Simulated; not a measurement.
# Run report: CO, molecular dynamics

The run: molecular dynamics of CO. Method and program: revPBE/def2-SV(P), RKS.

The geometry comes from this level: PBE0-D4/def2-TZVP. Figures and captions count atoms from 1; the log counts them from 0 in places.

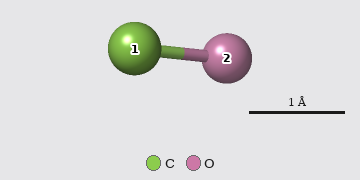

Figure 1. The structure as given in the input (ball-and-stick view, seen at a tilt; atoms are numbered from 1 in the order of the input). Bond lengths as drawn: C–O 1.12 Å.

### Input file
```yaml
crystal:
  periodic: [false, false, false]
  atoms:
    - {symbol: C, position_ang: [0.479900, -0.155100, 0.247200]}
    - {symbol: O, position_ang: [-0.479900, 0.155100, -0.247200]}
basis:
  gaussian:
    orbitals: def2-SV_P_.json
md:
  timestep: 0.25 fs
  n_steps: 20
  ensemble: nve
  temperature: 500
  initial_velocities: maxwell_boltzmann
  seed: 942
hamiltonian:
  xc: {name: revPBE}
```

Run as:
```bash
dft run input.yaml --threads 1 --pin off --max-ram 2610MiB --events-out events.jsonl --progress --plain --runs-dir runs
```

### What the program printed
```
Functional definition: revPBE
  name "revPBE"
  parameter kappa = 1.245
  parameter beta = 0.06672455060314922
  exchange = pbe_x(kappa = kappa, mu = beta*pi^2/3)
  correlation = pbe_c(beta = beta)
301 factors; their error is unknown
mean field evaluation 1: about -3078.8021 eV, gradient 2.8e1 eV
mean field evaluation 2: about -3073.6426 eV, gradient 6.1e1 eV
mean field evaluation 4: about -3080.2105 eV, gradient 5.3e-1 eV
mean field evaluation 8: about -3080.2012 eV, gradient 1.2e-2 eV
mean field -3080.20117952 eV, -113.1953055121 hartree, gradient 5.4e-5 eV, S^2 0.000000; 0 other end points of the search recorded, 0 dependent functions left out
the calculation of the forces begins
reference -3080.20119540 eV, -113.1953060956 hartree; 7, 7 occupied and 21, 21 virtual orbitals, 301 factors
md step     0: t =     0.00 fs  T =   500.0 K  F+E_penalty+E_count = -3080.20117952 eV  E_kin = 0.021543 eV  conserved = -3080.17963619 eV  (21 SCF iters)
these checks for a lower state are left out or cut short: starts, cluster_reference, orbital_swaps, neighbouring_geometries, increment
301 factors; their error is unknown
mean field evaluation 16: about -3080.1961 eV, gradient 5.6e-2 eV
mean field -3080.19611928 eV, -113.1951195518 hartree, gradient 2.0e-5 eV, S^2 0.000000; 0 other end points of the search recorded, 0 dependent functions left out
[... from here on the field's lines of each further geometry are left out, up to the last ...]
md step     1: t =     0.25 fs  T =   382.9 K  F+E_penalty+E_count = -3080.19611928 eV  E_kin = 0.016498 eV  conserved = -3080.17962163 eV  (25 SCF iters)
md step     2: t =     0.50 fs  T =   273.6 K  F+E_penalty+E_count = -3080.19139628 eV  E_kin = 0.011789 eV  conserved = -3080.17960773 eV  (24 SCF iters)
md step     3: t =     0.75 fs  T =   177.3 K  F+E_penalty+E_count = -3080.18723322 eV  E_kin = 0.007638 eV  conserved = -3080.17959526 eV  (24 SCF iters)
md step     4: t =     1.00 fs  T =    98.5 K  F+E_penalty+E_count = -3080.18382951 eV  E_kin = 0.004245 eV  conserved = -3080.17958493 eV  (16 SCF iters)
md step     5: t =     1.25 fs  T =    41.1 K  F+E_penalty+E_count = -3080.18135023 eV  E_kin = 0.001773 eV  conserved = -3080.17957733 eV  (16 SCF iters)
md step     6: t =     1.50 fs  T =     8.0 K  F+E_penalty+E_count = -3080.17991671 eV  E_kin = 0.000344 eV  conserved = -3080.17957290 eV  (16 SCF iters)
md step     7: t =     1.75 fs  T =     0.6 K  F+E_penalty+E_count = -3080.17959950 eV  E_kin = 0.000028 eV  conserved = -3080.17957192 eV  (15 SCF iters)
md step     8: t =     2.00 fs  T =    19.5 K  F+E_penalty+E_count = -3080.18041425 eV  E_kin = 0.000840 eV  conserved = -3080.17957444 eV  (16 SCF iters)
md step     9: t =     2.25 fs  T =    63.6 K  F+E_penalty+E_count = -3080.18232080 eV  E_kin = 0.002740 eV  conserved = -3080.17958031 eV  (16 SCF iters)
md step    10: t =     2.50 fs  T =   130.8 K  F+E_penalty+E_count = -3080.18522550 eV  E_kin = 0.005636 eV  conserved = -3080.17958919 eV  (16 SCF iters)
md step    11: t =     2.75 fs  T =   217.8 K  F+E_penalty+E_count = -3080.18898671 eV  E_kin = 0.009386 eV  conserved = -3080.17960055 eV  (16 SCF iters)
md step    12: t =     3.00 fs  T =   320.5 K  F+E_penalty+E_count = -3080.19342294 eV  E_kin = 0.013809 eV  conserved = -3080.17961374 eV  (16 SCF iters)
md step    13: t =     3.25 fs  T =   433.9 K  F+E_penalty+E_count = -3080.19832307 eV  E_kin = 0.018695 eV  conserved = -3080.17962803 eV  (25 SCF iters)
md step    14: t =     3.50 fs  T =   552.7 K  F+E_penalty+E_count = -3080.20345790 eV  E_kin = 0.023815 eV  conserved = -3080.17964264 eV  (26 SCF iters)
md step    15: t =     3.75 fs  T =   671.6 K  F+E_penalty+E_count = -3080.20859223 eV  E_kin = 0.028935 eV  conserved = -3080.17965683 eV  (26 SCF iters)
md step    16: t =     4.00 fs  T =   785.1 K  F+E_penalty+E_count = -3080.21349674 eV  E_kin = 0.033827 eV  conserved = -3080.17966991 eV  (25 SCF iters)
md step    17: t =     4.25 fs  T =   888.4 K  F+E_penalty+E_count = -3080.21795885 eV  E_kin = 0.038278 eV  conserved = -3080.17968130 eV  (24 SCF iters)
md step    18: t =     4.50 fs  T =   977.1 K  F+E_penalty+E_count = -3080.22179214 eV  E_kin = 0.042102 eV  conserved = -3080.17969053 eV  (25 SCF iters)
md step    19: t =     4.75 fs  T =  1047.8 K  F+E_penalty+E_count = -3080.22484377 eV  E_kin = 0.045146 eV  conserved = -3080.17969728 eV  (24 SCF iters)
the calculation of the forces begins
reference -3080.22701561 eV, -113.1962549708 hartree; 7, 7 occupied and 21, 21 virtual orbitals, 301 factors
301 factors; their error is unknown
mean field evaluation 160: about -3080.2270 eV, gradient 2.0e-5 eV
mean field -3080.22699973 eV, -113.1962543874 hartree, gradient 2.0e-5 eV, S^2 0.000000; 1 other end points of the search recorded, 0 dependent functions left out
the calculation of the forces begins
reference -3080.22701561 eV, -113.1962549708 hartree; 7, 7 occupied and 21, 21 virtual orbitals, 301 factors
md step    20: t =     5.00 fs  T =  1097.8 K  F+E_penalty+E_count = -3080.22699973 eV  E_kin = 0.047298 eV  conserved = -3080.17970126 eV  (23 SCF iters)
```

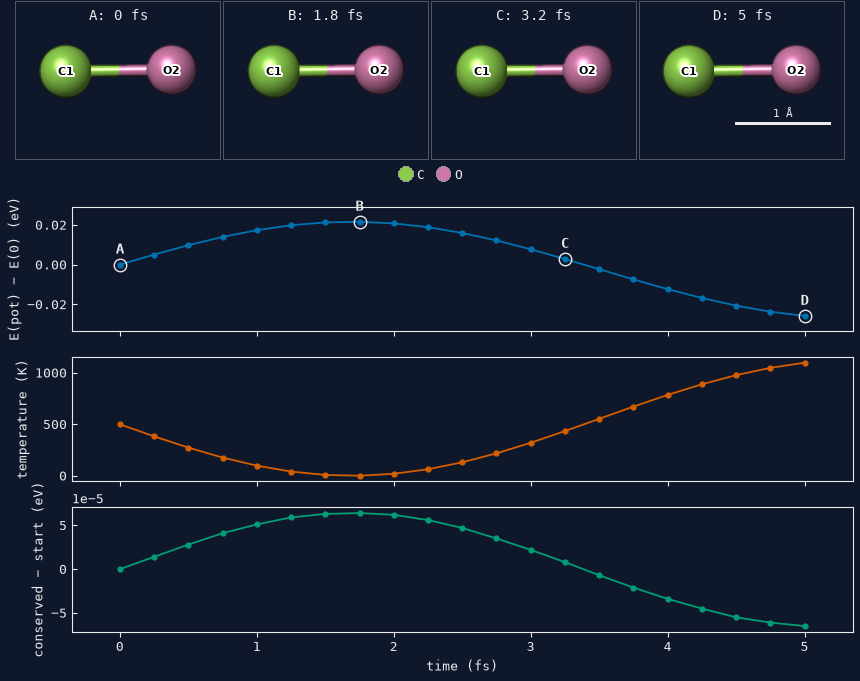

Figure 2. Frames of the molecular dynamics (ball-and-stick, seen on its broad side) above the curves, on which the letters mark them. The trajectory kept here has 21 frames over 5 fs. The temperature starts at 500 K, ranges from 1 to 1098 K and averages 648 K over the second half. The potential energy ends 0.026 eV below its first value. The conserved quantity stays within 0.00013 eV. After an unweighted best fit of the last frame on the first, the root-mean-square displacement is 0.01 Å.

```
Total energy: -3080.22701561 eV, -113.1962549708 hartree
Atom 0 at     0.487814    -0.157658     0.251276 Å, force     0.497137    -0.160671     0.256079 eV/Å
Atom 1 at    -0.485841     0.157020    -0.250260 Å, force    -0.497137     0.160671    -0.256079 eV/Å
Dipole moment:    -0.057622     0.018623    -0.029682 e Å
```

### Trajectory as extended XYZ (Å, eV, eV/Å), 21 frames, from step=0 to step=20
```
2
Properties=species:S:1:pos:R:3:forces:R:3 step=0 time_fs=0.0 energy=-3080.20118 temperature=500.0
C     0.4799   -0.1551    0.2472    2.2572  -0.7295   1.1627
O    -0.4799    0.1551   -0.2472   -2.2572   0.7295  -1.1627
2
Properties=species:S:1:pos:R:3:forces:R:3 step=1 time_fs=0.2 energy=-3080.19612 temperature=382.9
C     0.4790   -0.1548    0.2467    2.4686  -0.7978   1.2716
O    -0.4792    0.1549   -0.2469   -2.4686   0.7978  -1.2716
2
Properties=species:S:1:pos:R:3:forces:R:3 step=2 time_fs=0.5 energy=-3080.19140 temperature=273.6
C     0.4782   -0.1546    0.2463    2.6528  -0.8574   1.3665
O    -0.4787    0.1547   -0.2466   -2.6528   0.8574  -1.3665
2
Properties=species:S:1:pos:R:3:forces:R:3 step=3 time_fs=0.8 energy=-3080.18723 temperature=177.3
C     0.4776   -0.1544    0.2460    2.8066  -0.9071   1.4457
O    -0.4782    0.1545   -0.2463   -2.8066   0.9071  -1.4457
2
Properties=species:S:1:pos:R:3:forces:R:3 step=4 time_fs=1.0 energy=-3080.18383 temperature=98.5
C     0.4771   -0.1542    0.2458    2.9274  -0.9461   1.5079
O    -0.4778    0.1544   -0.2461   -2.9274   0.9461  -1.5079
2
Properties=species:S:1:pos:R:3:forces:R:3 step=5 time_fs=1.2 energy=-3080.18135 temperature=41.1
C     0.4768   -0.1541    0.2456    3.0128  -0.9737   1.5519
O    -0.4775    0.1543   -0.2460   -3.0128   0.9737  -1.5519
2
Properties=species:S:1:pos:R:3:forces:R:3 step=6 time_fs=1.5 energy=-3080.17992 temperature=8.0
C     0.4766   -0.1540    0.2455    3.0612  -0.9894   1.5769
O    -0.4774    0.1543   -0.2459   -3.0612   0.9894  -1.5769
2
Properties=species:S:1:pos:R:3:forces:R:3 step=7 time_fs=1.8 energy=-3080.17960 temperature=0.6
C     0.4765   -0.1540    0.2455    3.0719  -0.9928   1.5823
O    -0.4774    0.1543   -0.2459   -3.0719   0.9928  -1.5823
2
Properties=species:S:1:pos:R:3:forces:R:3 step=8 time_fs=2.0 energy=-3080.18041 temperature=19.5
C     0.4766   -0.1540    0.2455    3.0445  -0.9840   1.5682
O    -0.4774    0.1543   -0.2459   -3.0445   0.9840  -1.5682
2
Properties=species:S:1:pos:R:3:forces:R:3 step=9 time_fs=2.2 energy=-3080.18232 temperature=63.6
C     0.4769   -0.1541    0.2457    2.9796  -0.9630   1.5348
O    -0.4776    0.1544   -0.2460   -2.9796   0.9630  -1.5348
2
Properties=species:S:1:pos:R:3:forces:R:3 step=10 time_fs=2.5 energy=-3080.18523 temperature=130.8
C     0.4773   -0.1543    0.2459    2.8784  -0.9303   1.4827
O    -0.4780    0.1545   -0.2462   -2.8784   0.9303  -1.4827
2
Properties=species:S:1:pos:R:3:forces:R:3 step=11 time_fs=2.8 energy=-3080.18899 temperature=217.8
C     0.4779   -0.1544    0.2462    2.7427  -0.8864   1.4128
O    -0.4784    0.1546   -0.2464   -2.7427   0.8864  -1.4128
2
Properties=species:S:1:pos:R:3:forces:R:3 step=12 time_fs=3.0 energy=-3080.19342 temperature=320.5
C     0.4786   -0.1547    0.2465    2.5751  -0.8323   1.3265
O    -0.4789    0.1548   -0.2467   -2.5751   0.8323  -1.3265
2
Properties=species:S:1:pos:R:3:forces:R:3 step=13 time_fs=3.2 energy=-3080.19832 temperature=433.9
C     0.4794   -0.1549    0.2469    2.3785  -0.7687   1.2252
O    -0.4795    0.1550   -0.2470   -2.3785   0.7687  -1.2252
2
Properties=species:S:1:pos:R:3:forces:R:3 step=14 time_fs=3.5 energy=-3080.20346 temperature=552.7
C     0.4803   -0.1552    0.2474    2.1562  -0.6969   1.1107
O    -0.4802    0.1552   -0.2474   -2.1562   0.6969  -1.1107
2
Properties=species:S:1:pos:R:3:forces:R:3 step=15 time_fs=3.8 energy=-3080.20859 temperature=671.6
C     0.4814   -0.1556    0.2480    1.9119  -0.6179   0.9848
O    -0.4810    0.1555   -0.2478   -1.9119   0.6179  -0.9848
2
Properties=species:S:1:pos:R:3:forces:R:3 step=16 time_fs=4.0 energy=-3080.21350 temperature=785.1
C     0.4825   -0.1560    0.2486    1.6495  -0.5331   0.8497
O    -0.4819    0.1557   -0.2482   -1.6495   0.5331  -0.8497
2
Properties=species:S:1:pos:R:3:forces:R:3 step=17 time_fs=4.2 energy=-3080.21796 temperature=888.4
C     0.4838   -0.1563    0.2492    1.3730  -0.4437   0.7072
O    -0.4828    0.1560   -0.2487   -1.3730   0.4437  -0.7072
2
Properties=species:S:1:pos:R:3:forces:R:3 step=18 time_fs=4.5 energy=-3080.22179 temperature=977.1
C     0.4851   -0.1568    0.2499    1.0862  -0.3510   0.5595
O    -0.4838    0.1564   -0.2492   -1.0862   0.3510  -0.5595
2
Properties=species:S:1:pos:R:3:forces:R:3 step=19 time_fs=4.8 energy=-3080.22484 temperature=1047.8
C     0.4864   -0.1572    0.2506    0.7930  -0.2563   0.4085
O    -0.4848    0.1567   -0.2497   -0.7930   0.2563  -0.4085
2
Properties=species:S:1:pos:R:3:forces:R:3 step=20 time_fs=5.0 energy=-3080.22700 temperature=1097.8
C     0.4878   -0.1577    0.2513    0.4971  -0.1607   0.2561
O    -0.4858    0.1570   -0.2503   -0.4971   0.1607  -0.2561
```

### Summary

| quantity | value |
| --- | --- |
| outcome | finished |
| mean temperature over the second half | 648 K |
| trajectory | 20 steps, 5 fs |
| ensemble | nve |
| temperature in the input | 500 K |
| time step | 0.25 fs |
| potential energy (last step) | −113.196255 hartree |
| basis functions (last step) | 28 |
| largest force (last step) | 0.582 eV/Å |
| SCF solution under orbital rotations (last step) | stable |
| dipole moment (last step) | 0.32 D |
| hardware | 1 thread of Arm Neoverse V2, 24 GiB of memory available, shared host |
| wall time | 4.2 s |
| peak memory | 0.082 GiB |

So short a trajectory is not equilibrated.
